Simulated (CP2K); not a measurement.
# The C K edge of methyl isocyanide in the gas phase

Methyl isocyanide (C₂H₃N) as a free molecule: its C 1s excitations, computed by linear-response time-dependent DFT in CP2K (PBE with 45 % exact exchange, aug-cc-pVTZ basis) at a relaxed geometry; the core level is corrected by the GW2X method. Each line is drawn as a Gaussian of 0.6 eV full width. Dashed lines mark the ionisation thresholds.

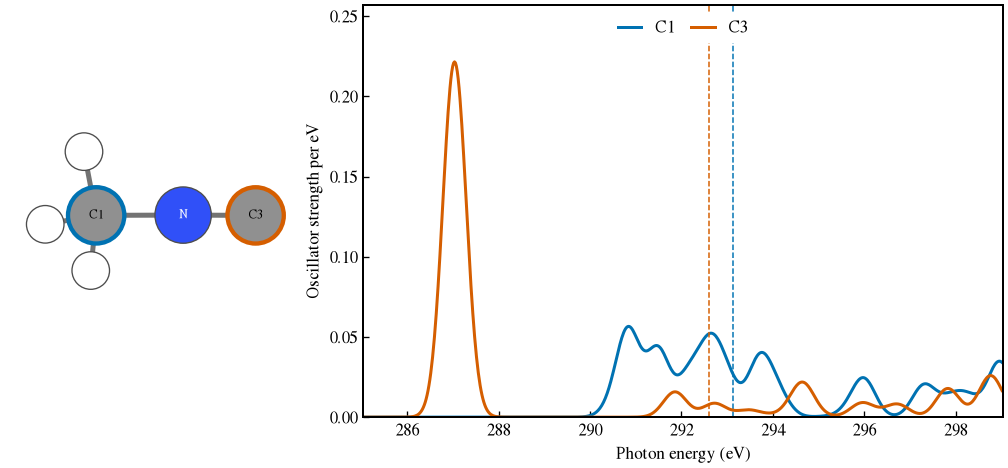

The first maxima lie at 287.0 eV for C3 (bonded to N) and 290.8 eV for C1 (bonded to N and three H). The level of C1 is the deepest: its ionisation energy, 293.1 eV, exceeds that of C3 by 0.5 eV. Against measured spectra such C 1s lines come out up to 2.5 eV too high, by how much varies from molecule to molecule. Vibrations aren't included. Past the threshold the finite basis replaces the continuum by separate lines, which shouldn't be read one by one.

Run time: 25 s on 2 threads of Arm Neoverse V2, shared host (CP2K, core-level spectrum, PBEh(45%), all-electron, C2H3N, 6 atoms, basis aug-cc-pVTZ).
